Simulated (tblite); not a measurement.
**Run report: C3H3P3, geometry relaxation**

System: C3H3P3.
Method: GFN2-xTB geometry optimisation, gas phase (tblite 0.8.0).

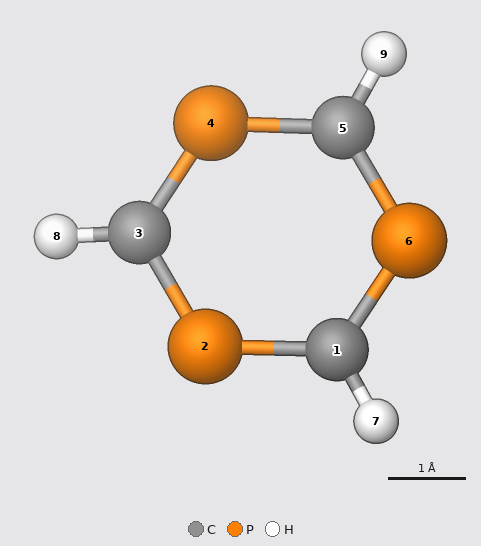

Fig. 1: The structure as given in the input (ball-and-stick view, seen on its broad side; atoms are numbered from 1 in the order of the input). Bond lengths as drawn: C–H 1.08 to 1.11 Å and C–P 1.72 to 1.74 Å.

### The input
```
{"job": {"kind": "relax", "xc": "GFN2-xTB", "basis": "xTB"}, "charge": 0, "multiplicity": 1}
C     -1.420100    -0.949700    -0.008600
P     -1.502500     0.779300    -0.035100
C     -0.069600     1.764500    -0.016700
P      1.436900     0.939000    -0.004100
C      1.502200    -0.795200     0.029600
P      0.080500    -1.783700     0.014100
H     -2.323500    -1.538200    -0.015100
H     -0.199600     2.845800    -0.027700
H      2.509400    -1.255900     0.038500
```

The first line tells a small driver script what to run in tblite; the rest is the geometry in Å.

Run on 1 CPU thread, shared host.

Launch command:
```bash
OMP_NUM_THREADS=1 python <driver script> task.json out
```

### Log
```
step      E/eV     max force
  0    -418.41329    3.490
  1    -418.93111    2.080
  2    -419.31366    1.317
  3    -419.38671    1.075
  4    -419.52063    0.456
  5    -419.52775    0.162
  6    -419.52880    0.072
  7    -419.52937    0.102
  8    -419.53071    0.106
  9    -419.53113    0.049
 10    -419.53121    0.007
```

### Trajectory as extended XYZ (Å, eV, eV/Å), 11 frames, from step=0 to step=10
```
9
Properties=species:S:1:pos:R:3:forces:R:3 step=0 energy=-418.41329
C    -1.4201   -0.9497   -0.0086    1.7820   1.2360  -0.0090
P    -1.5025    0.7793   -0.0351   -3.0320   1.5030  -0.0190
C    -0.0696    1.7645   -0.0167   -0.4740  -2.2880   0.0070
P     1.4369    0.9390   -0.0041    3.1120   1.5790   0.0440
C     1.5022   -0.7952    0.0296   -1.3990   0.7050  -0.0700
P     0.0805   -1.7837    0.0141    0.6710  -2.7750   0.0780
H    -2.3235   -1.5382   -0.0151   -0.0110   0.1910  -0.0130
H    -0.1996    2.8458   -0.0277    0.2530  -0.5100  -0.0070
H     2.5094   -1.2559    0.0385   -0.9030   0.3600  -0.0100
9
Properties=species:S:1:pos:R:3:forces:R:3 step=1 energy=-418.93111
C    -1.3946   -0.9320   -0.0087    0.9420   0.5550  -0.0160
P    -1.5458    0.8008   -0.0354   -1.9140   0.8130   0.0040
C    -0.0764    1.7318   -0.0166   -0.1320  -1.3930  -0.0090
P     1.4813    0.9615   -0.0035    1.6360   0.9390   0.0460
C     1.4822   -0.7851    0.0286   -0.7830   0.6350  -0.0680
P     0.0901   -1.8233    0.0152    0.3070  -1.4550   0.0570
H    -2.3236   -1.5355   -0.0153    0.6610   0.5940  -0.0060
H    -0.1960    2.8385   -0.0278    0.3020  -1.0860   0.0010
H     2.4965   -1.2507    0.0384   -1.0200   0.3980  -0.0090
9
Properties=species:S:1:pos:R:3:forces:R:3 step=2 energy=-419.31366
C    -1.3562   -0.9087   -0.0093    0.1630   0.1570  -0.0180
P    -1.6219    0.8339   -0.0353    0.2170  -0.2880   0.0380
C    -0.0825    1.6761   -0.0169    0.0370  -0.4740  -0.0230
P     1.5481    0.9992   -0.0018   -0.5030  -0.1210   0.0350
C     1.4505   -0.7608    0.0260   -0.2170   0.3950  -0.0510
P     0.1029   -1.8828    0.0175   -0.0410   0.6550   0.0190
H    -2.3008   -1.5143   -0.0156    0.8790   0.6430  -0.0010
H    -0.1848    2.7993   -0.0278    0.2800  -1.2870   0.0070
H     2.4582   -1.2358    0.0380   -0.8160   0.3200  -0.0070
9
Properties=species:S:1:pos:R:3:forces:R:3 step=3 energy=-419.38671
C    -1.3462   -0.9014   -0.0097    0.1030   0.1480  -0.0140
P    -1.6320    0.8356   -0.0348    0.4200  -0.3480   0.0350
C    -0.0836    1.6584   -0.0173    0.0280  -0.3840  -0.0190
P     1.5531    1.0042   -0.0010   -0.6310  -0.1930   0.0280
C     1.4411   -0.7508    0.0248   -0.1770   0.3060  -0.0400
P     0.1049   -1.8839    0.0181   -0.0620   0.7820   0.0110
H    -2.2848   -1.5018   -0.0156    0.6900   0.4960  -0.0010
H    -0.1787    2.7741   -0.0277    0.2330  -1.0490   0.0050
H     2.4398   -1.2285    0.0379   -0.6030   0.2430  -0.0050
9
Properties=species:S:1:pos:R:3:forces:R:3 step=4 energy=-419.52063
C    -1.3176   -0.8774   -0.0109    0.0610   0.1410   0.0000
P    -1.6430    0.8301   -0.0325    0.3500  -0.1450   0.0120
C    -0.0864    1.6033   -0.0186   -0.0330  -0.2420  -0.0020
P     1.5476    1.0108    0.0017   -0.3250  -0.0930   0.0060
C     1.4120   -0.7190    0.0209   -0.0550   0.0170  -0.0050
P     0.1085   -1.8642    0.0200   -0.0500   0.4530  -0.0050
H    -2.2313   -1.4608   -0.0158   -0.1120  -0.0910  -0.0030
H    -0.1583    2.6885   -0.0274    0.0500  -0.0150  -0.0030
H     2.3820   -1.2055    0.0374    0.1150  -0.0250   0.0010
9
Properties=species:S:1:pos:R:3:forces:R:3 step=5 energy=-419.52775
C    -1.3165   -0.8748   -0.0109   -0.0430   0.0490   0.0000
P    -1.6362    0.8267   -0.0322    0.0550  -0.0140   0.0050
C    -0.0868    1.5987   -0.0187   -0.0240  -0.0880  -0.0020
P     1.5406    1.0087    0.0019   -0.0600  -0.0140   0.0060
C     1.4107   -0.7177    0.0207    0.0420   0.0060  -0.0020
P     0.1075   -1.8547    0.0200   -0.0150   0.1610  -0.0020
H    -2.2307   -1.4605   -0.0159   -0.0760  -0.0630  -0.0020
H    -0.1568    2.6848   -0.0274    0.0380  -0.0290  -0.0030
H     2.3817   -1.2050    0.0374    0.0820  -0.0080   0.0000
9
Properties=species:S:1:pos:R:3:forces:R:3 step=6 energy=-419.52880
C    -1.3179   -0.8742   -0.0109   -0.0670   0.0080   0.0000
P    -1.6338    0.8258   -0.0321   -0.0650   0.0300   0.0030
C    -0.0871    1.5978   -0.0187   -0.0060  -0.0370  -0.0010
P     1.5382    1.0078    0.0019    0.0330   0.0160   0.0060
C     1.4120   -0.7180    0.0207    0.0610   0.0140  -0.0010
P     0.1070   -1.8505    0.0199   -0.0050   0.0520   0.0000
H    -2.2324   -1.4620   -0.0159   -0.0370  -0.0330  -0.0020
H    -0.1562    2.6847   -0.0275    0.0350  -0.0520  -0.0030
H     2.3838   -1.2054    0.0374    0.0520   0.0020  -0.0010
9
Properties=species:S:1:pos:R:3:forces:R:3 step=7 energy=-419.52937
C    -1.3195   -0.8737   -0.0109   -0.0650  -0.0030   0.0000
P    -1.6341    0.8260   -0.0320   -0.0940   0.0390   0.0020
C    -0.0874    1.5965   -0.0188    0.0000  -0.0220  -0.0010
P     1.5378    1.0077    0.0021    0.0580   0.0240   0.0050
C     1.4135   -0.7177    0.0207    0.0570   0.0140  -0.0010
P     0.1067   -1.8478    0.0199   -0.0030   0.0140   0.0000
H    -2.2337   -1.4631   -0.0160   -0.0210  -0.0200  -0.0020
H    -0.1553    2.6836   -0.0276    0.0300  -0.0510  -0.0030
H     2.3855   -1.2054    0.0373    0.0390   0.0050  -0.0010
9
Properties=species:S:1:pos:R:3:forces:R:3 step=8 energy=-419.53071
C    -1.3252   -0.8721   -0.0109   -0.0380  -0.0170   0.0010
P    -1.6377    0.8277   -0.0317   -0.1000   0.0340   0.0000
C    -0.0881    1.5915   -0.0189    0.0090   0.0070   0.0010
P     1.5387    1.0086    0.0027    0.0730   0.0290   0.0030
C     1.4186   -0.7163    0.0205    0.0280   0.0080   0.0010
P     0.1059   -1.8401    0.0198    0.0000  -0.0450  -0.0010
H    -2.2373   -1.4663   -0.0161    0.0110   0.0060   0.0000
H    -0.1518    2.6784   -0.0279    0.0100  -0.0280  -0.0030
H     2.3906   -1.2053    0.0373    0.0050   0.0060  -0.0010
9
Properties=species:S:1:pos:R:3:forces:R:3 step=9 energy=-419.53113
C    -1.3279   -0.8712   -0.0109   -0.0130  -0.0100   0.0010
P    -1.6411    0.8290   -0.0315   -0.0470   0.0140   0.0000
C    -0.0884    1.5887   -0.0190    0.0060   0.0090   0.0010
P     1.5404    1.0096    0.0030    0.0380   0.0150   0.0020
C     1.4209   -0.7154    0.0205    0.0070   0.0020   0.0020
P     0.1056   -1.8375    0.0197   -0.0010  -0.0320  -0.0030
H    -2.2387   -1.4676   -0.0162    0.0130   0.0080   0.0000
H    -0.1499    2.6753   -0.0281    0.0000  -0.0080  -0.0030
H     2.3927   -1.2050    0.0372   -0.0040   0.0030  -0.0010
9
Properties=species:S:1:pos:R:3:forces:R:3 step=10 energy=-419.53121
C    -1.3284   -0.8710   -0.0108   -0.0010  -0.0010   0.0010
P    -1.6426    0.8295   -0.0315   -0.0070   0.0010   0.0000
C    -0.0885    1.5879   -0.0190    0.0020   0.0020   0.0010
P     1.5414    1.0101    0.0031    0.0070   0.0020   0.0010
C     1.4213   -0.7150    0.0205    0.0000   0.0000   0.0020
P     0.1056   -1.8375    0.0197   -0.0020  -0.0060  -0.0030
H    -2.2386   -1.4676   -0.0162    0.0040   0.0020   0.0000
H    -0.1495    2.6744   -0.0281   -0.0020   0.0000  -0.0030
H     2.3929   -1.2048    0.0372   -0.0020   0.0000  -0.0010
```

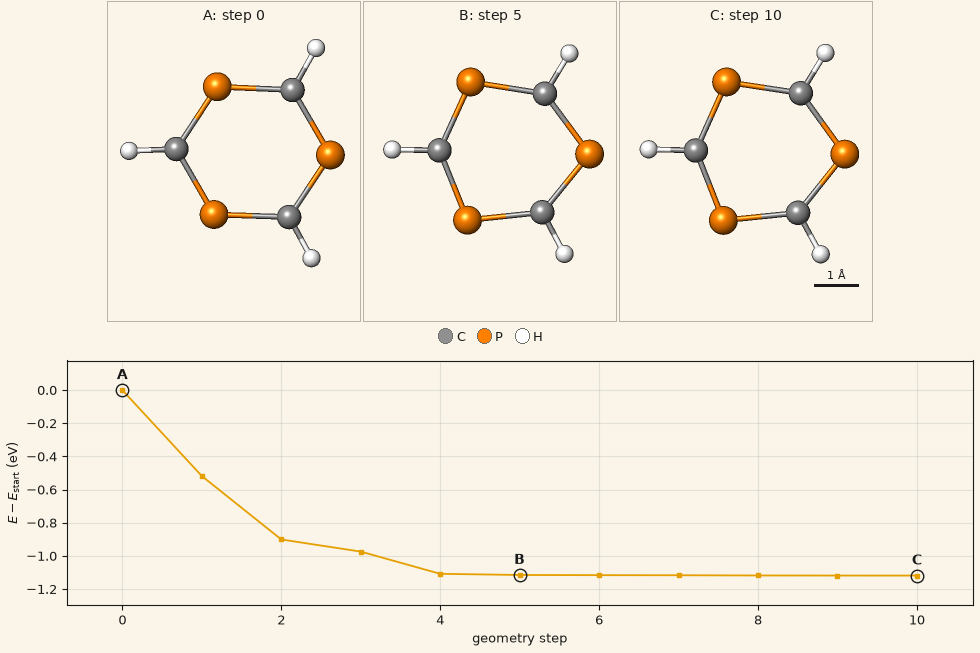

Fig. 2: Frames of the relaxation (ball-and-stick view, seen on its broad side) above the curves, on which the letters mark them (steps are counted from 0).

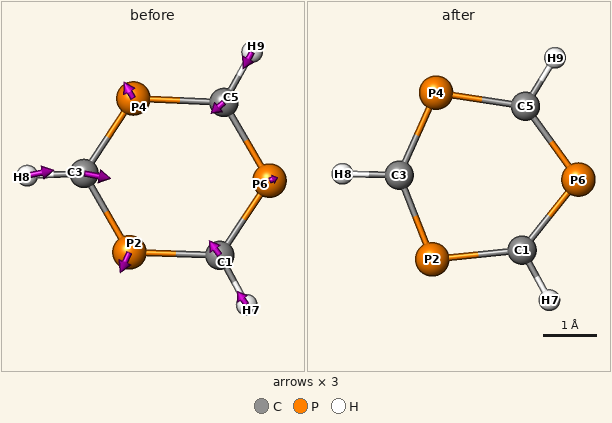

Fig. 3: Before (left) and after (right) the relaxation, at one scale (ball-and-stick view, seen on its broad side). The pink arrows give the displacements, magnified 3 times. The energy falls by 1.118 eV in 10 geometry steps. The largest force component goes from 3.1 to 0.007 eV/Å. The largest moves after the best rigid fit, 0.18 Å, are those of C3 and H8. Largest moves by element: H 0.18 Å, C 0.18 Å, P 0.15 Å. Among the contacts that change: C5–H9 1.108 → 1.088 Å, C1–P6 1.717 → 1.730 Å, C1–H7 1.078 → 1.088 Å, P2–C3 1.739 → 1.729 Å. Among the angles that change: P2–C3–P4 116.8° → 134.5°, C1–P2–C3 121.8° → 105.5°, C3–P4–C5 120.9° → 105.5°. (Atoms are counted from 1 in the order of the input.)

### Key numbers

- outcome: converged
- total energy: −419.5312 eV
- peak memory: 0.18 GiB

Run time: the GFN2-xTB geometry optimisation behind this (9 atoms in its input) took 0.05 s on one thread of Arm Neoverse V2. The machine was shared, so the time is rough.
